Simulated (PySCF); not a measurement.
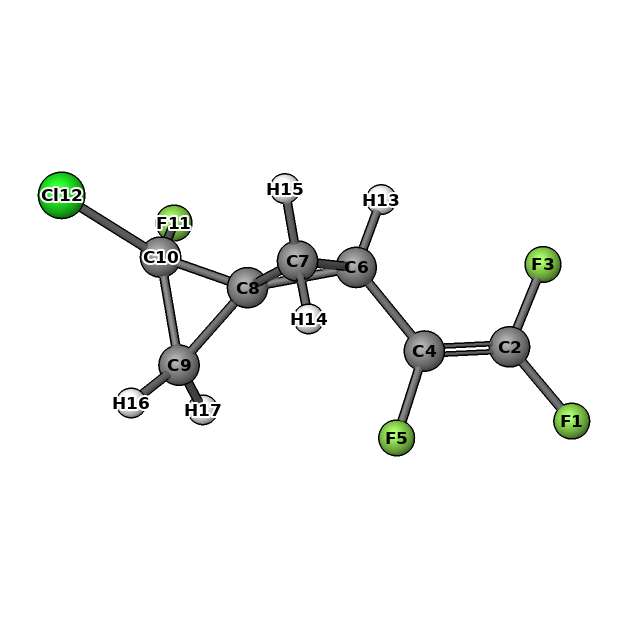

The questions are on isotropic NMR shieldings of the C atoms. The computed structure is the end point of a GFN2-xTB optimisation. No frequency run is at hand to confirm it as a minimum. Properties computed with GIAO PBE0/pcSseg-1 NMR shielding, non-relativistic, gas phase (PySCF 2.14.0).

**Which C atom is the most shielded (lowest chemical shift)?**

C7 (171.9 ppm).

**Which C atom is the least shielded (highest chemical shift)?**

C2 (18.5 ppm).

**How wide is the range of C shifts?**

153.4 ppm.

List the isotropic NMR shieldings of the C atoms.

```
atom  σ (ppm)
  C2     18.5
  C4     50.1
  C6    165.9
  C7    171.9
  C8    158.8
  C9    162.1
 C10     82.2
```

Timing: the PBE0/pcSseg-1 NMR shielding run behind this (17 atoms in its input) took 58 s of wall time on one thread (processor not recorded).
